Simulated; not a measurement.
**C$_{3}$H$_{9}$BClFZn: density, localisation and related maps**

```yaml
atoms:
  - { symbol: B, position_ang: [-0.5744, 0.2844, -0.0645] }
  - { symbol: C, position_ang: [1.3218, -0.7992, 0.4192] }
  - { symbol: C, position_ang: [-0.3637, 0.7078, -1.5639] }
  - { symbol: C, position_ang: [-1.5475, -0.8514, 0.4057] }
  - { symbol: Zn, position_ang: [1.4355, 1.0575, 1.1573] }
  - { symbol: Cl, position_ang: [-0.7898, 1.8481, 1.0503] }
  - { symbol: F, position_ang: [2.6036, 2.1580, 1.9049] }
  - { symbol: H, position_ang: [2.3921, -0.7994, 0.1686] }
  - { symbol: H, position_ang: [0.8453, -1.2492, -0.4457] }
  - { symbol: H, position_ang: [1.1604, -1.4541, 1.2771] }
  - { symbol: H, position_ang: [-1.2839, 1.1918, -1.9107] }
  - { symbol: H, position_ang: [0.4444, 1.4255, -1.7243] }
  - { symbol: H, position_ang: [-0.1856, -0.1538, -2.2128] }
  - { symbol: H, position_ang: [-2.5737, -0.4945, 0.2584] }
  - { symbol: H, position_ang: [-1.4505, -1.1061, 1.4627] }
  - { symbol: H, position_ang: [-1.4342, -1.7657, -0.1824] }
```

A transition-state structure; geometry: PBE0-D4/def2-TZVP.

These are results of RKS PBE0-D4/def2-TZVPP, not measurements.

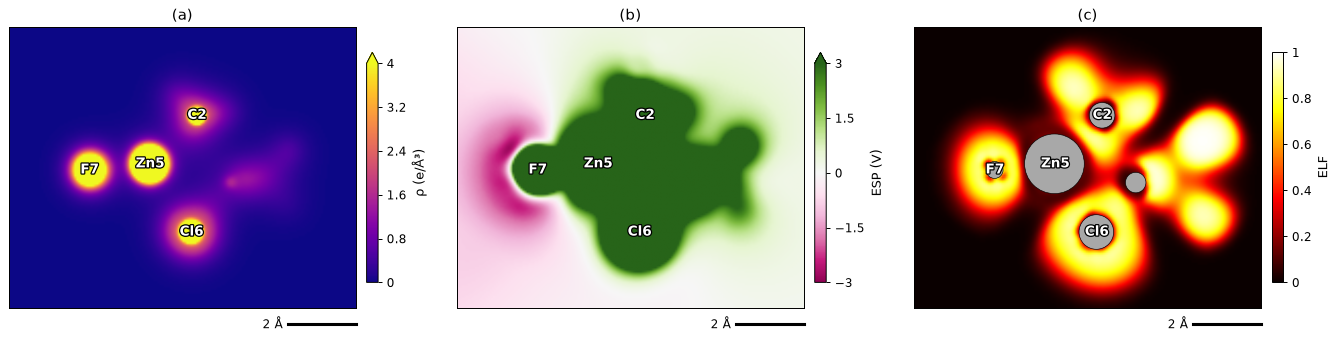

Figure 1. (a) total electron density; (b) electrostatic potential; (c) ELF on the plane of atoms C2, Zn5 and F7. Grey discs cover the atomic cores in the ELF map.

> Read the bonding off the picture.

- The section cuts through C, Zn, Cl and F sites.
- Zn–F (1.77 Å): the density is about 0.85 e/Å³ at the midpoint; the ELF peaks at about 0.80 in the valence shell of F, 0.5 Å from its nucleus, and is about 0.15 at the midpoint.
- C–Zn (2.00 Å): the density is about 0.64 e/Å³ at the midpoint; the ELF peaks at about 0.85 in the valence shell of C, 0.7 Å from its nucleus, and is about 0.35 at the midpoint.
- Zn–Cl (2.36 Å): the density is about 0.42 e/Å³ at the midpoint; the ELF peaks at about 0.85 in the valence shell of Cl, 0.8 Å from its nucleus, and is about 0.35 at the midpoint.
- The ELF also peaks beside Cl6 and F7, away from the bonds: lone-pair regions.
- In this plane, outside the dense part of the molecule, the potential is most negative (−2.8 V) near F7.

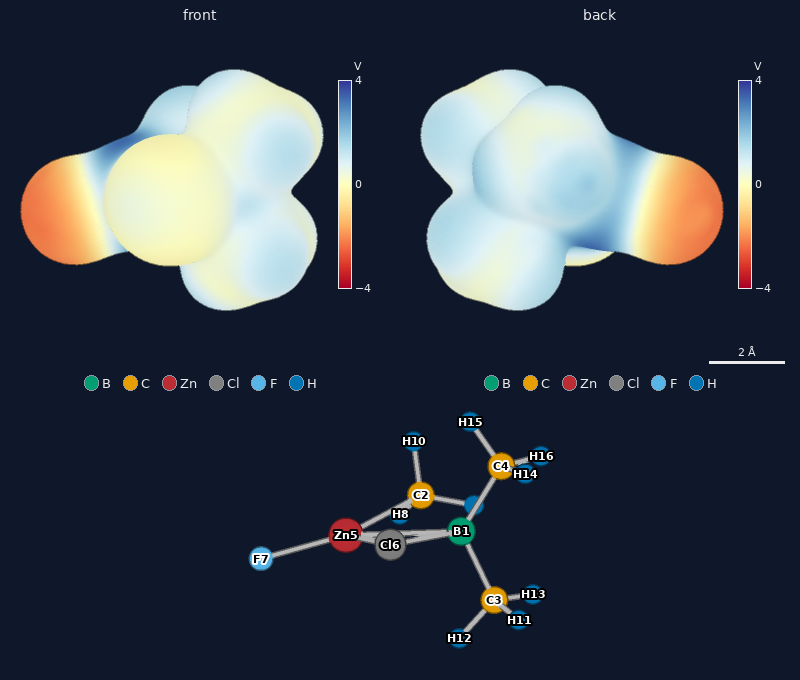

Figure 2. The molecular electrostatic potential painted on the density surface at 0.004 e/bohr³, seen from the front and from behind; the colour scale runs from red (negative) to blue (positive). The bare structure is drawn below in the same view.

> Describe the electrostatic potential map.

The most negative region (about −2.3 V) lies over F7, the most positive (about +3.2 V) over Zn5.

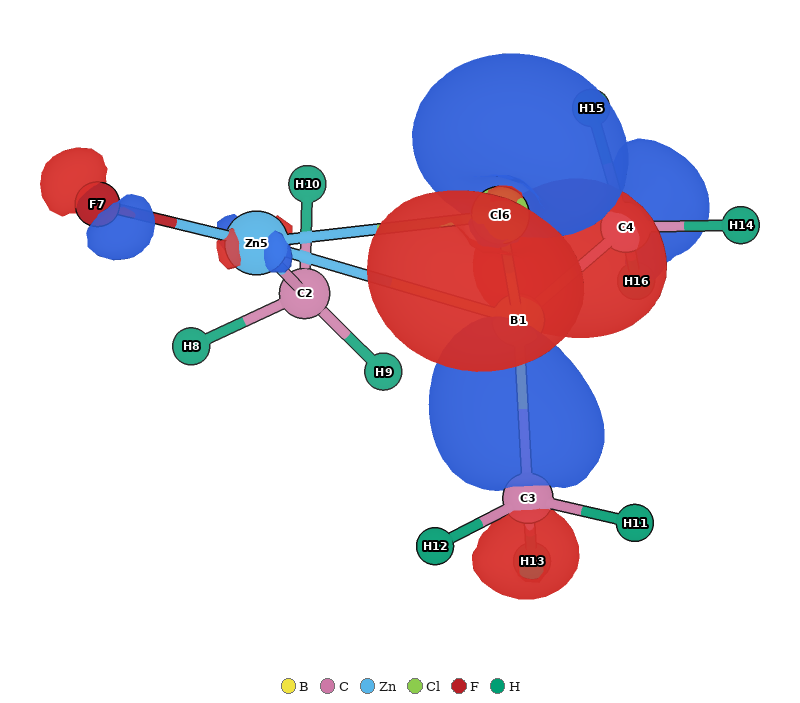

Figure 3. The HOMO−1 at ±0.15 Å⁻³ᐟ² (blue and red are the two phases), seen at an oblique angle.

> Where does this orbital lie, and at what energy?

Its weight (Hirshfeld) is mainly on Cl6 (about 50 %), C4 (about 15 %), B1 (about 10 %) and C3 (about 10 %). Its energy is −8.98 eV.

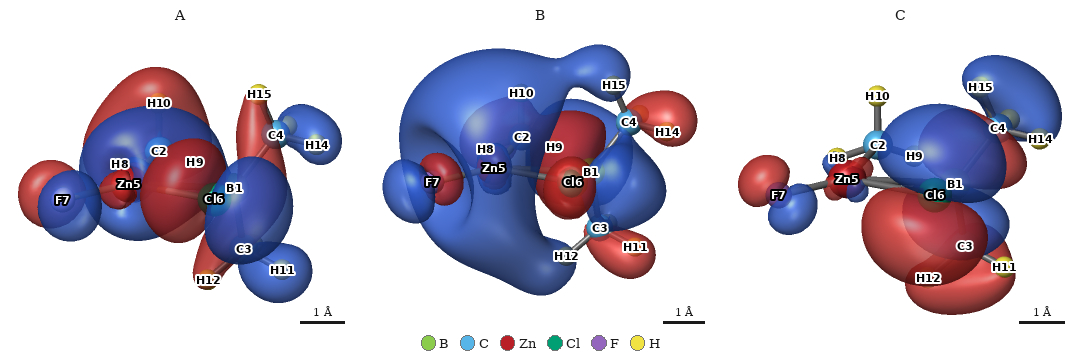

Figure 4. Three frontier orbitals at ±0.05 Å⁻³ᐟ² (blue and red are the two phases), in no order.

> Order the three orbitals by energy and name them.

C is the HOMO−1 (−8.98 eV). It lies mainly on Cl6 (about 50 %), C4 (about 15 %), B1 (about 10 %) and C3 (about 10 %). A is the HOMO (−8.34 eV). Its weight (Hirshfeld) is mainly on C2 (about 30 %), Cl6 (about 20 %), Zn5 (about 15 %), F7 (about 5 %) and B1 (about 5 %). B is the LUMO (−0.72 eV). By Hirshfeld shares it lies mainly on Zn5 (about 35 %), B1 (about 20 %), F7 (about 10 %), Cl6 (about 5 %) and C2 (about 5 %).

> What is the HOMO–LUMO gap?

7.62 eV between the orbital energies.

Cost: the PBE0-D4/def2-TZVPP run behind this (16 atoms in its input) took 4.5 s of wall time on one NVIDIA H100 GPU, with 4 threads of AMD EPYC 7R13. The command was `dft run in.yaml --threads 4 --pin off --events-out ev --progress --plain --max-ram 66560MiB --backend cuda --devices 0, --max-vram 37GiB`. The host and GPU were shared with other jobs. The program was a development build.
